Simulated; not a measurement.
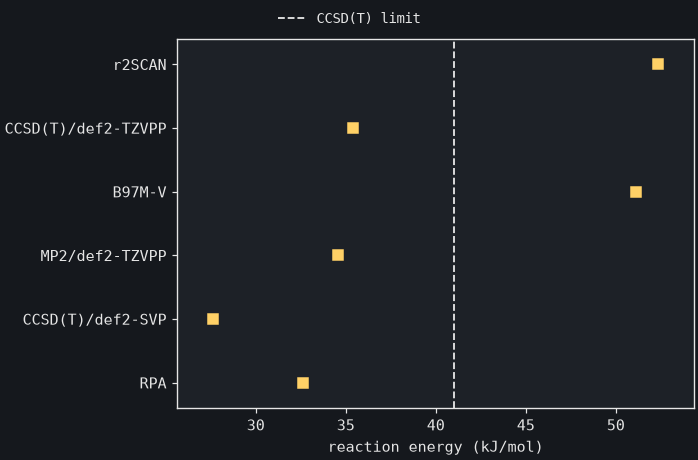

Electronic reaction energy of GeBrF ([F][Ge][Br]) [singlet] + Si₂NH₇ ([SiH3]N[SiH3]) → GeSi₂NH₆F ([F][Ge][N]([SiH3])[SiH3]) [singlet] + HBr (Br) (SMILES in brackets) at several levels (functionals in def2-TZVPP unless a basis is named), isolated molecules at PBE0-D4 triple-zeta geometries, minima by their frequencies, no zero-point or thermal terms. The line is frozen-core CCSD(T) at the basis limit (MP2 extrapolated from triple and quadruple zeta, plus CCSD(T) less MP2 in a smaller set). RPA holds a correlation term that converges slowly with the basis, so part of the distance to the limit is basis error. No dispersion term is added to r2SCAN. The distance of CCSD(T)/def2-TZVPP, MP2/def2-TZVPP and CCSD(T)/def2-SVP to the limit includes basis error. The limit lies 5.6 kJ/mol from CCSD(T)/def2-TZVPP, so the line itself is uncertain by a part of that.

### Which level comes closest to the line (CCSD(T) limit), and which misses most?

Closest CCSD(T)/def2-TZVPP (35.4 kJ/mol), against 41.0 kJ/mol; farthest CCSD(T)/def2-SVP (27.6 kJ/mol).

### Give the values.

| level | kJ/mol | less CCSD(T) limit |
| --- | --- | --- |
| r2SCAN | 52.4 | 11.4 |
| CCSD(T)/def2-TZVPP | 35.4 | −5.6 |
| B97M-V | 51.1 | 10.1 |
| MP2/def2-TZVPP | 34.6 | −6.5 |
| CCSD(T)/def2-SVP | 27.6 | −13.4 |
| RPA | 32.6 | −8.4 |
| CCSD(T) limit | 41.0 | 0.0 |

Caveats: no scalar relativity up to krypton; outer-core shells are correlated without core-valence functions, which makes the correlated values less sure; one conformer of each flexible molecule.
